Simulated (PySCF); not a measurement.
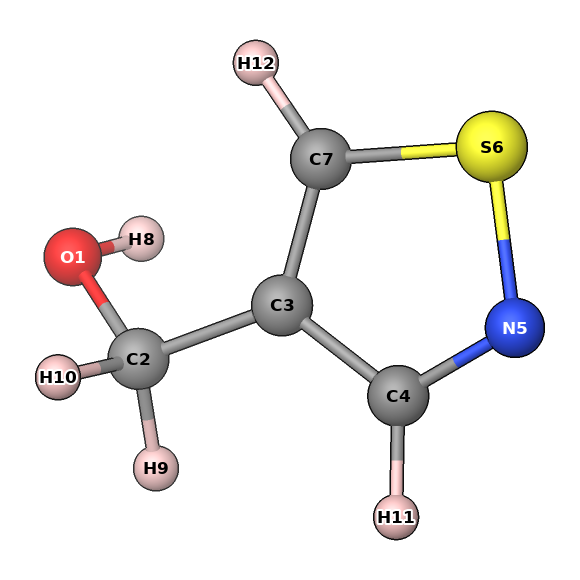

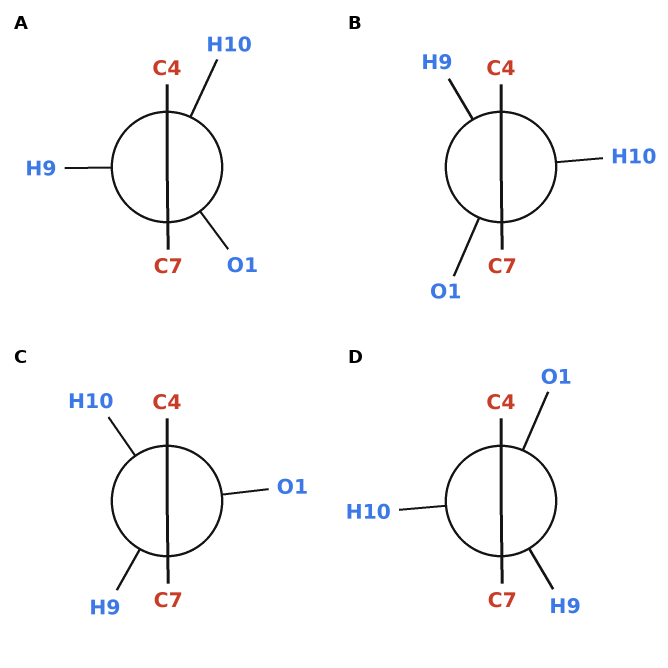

Depth is shown by fading: the farther an atom, the more it takes the colour of the background. Bonds that would overlap in a projection are set slightly apart. The geometry was computed by an optimisation with PBE0-D3(BJ)/def2-SVP. No frequency run is at hand to confirm it as a minimum.

> Which Newman projection shows the view along C3–C2, with C3 in front?

B. The torsion angle C4–C3–C2–O1 is −157°, antiperiplanar (anti).

The PBE0-D3(BJ)/def2-SVP geometry optimisation behind this (12 atoms in its input) took 61 s of wall time on one thread (processor not recorded).
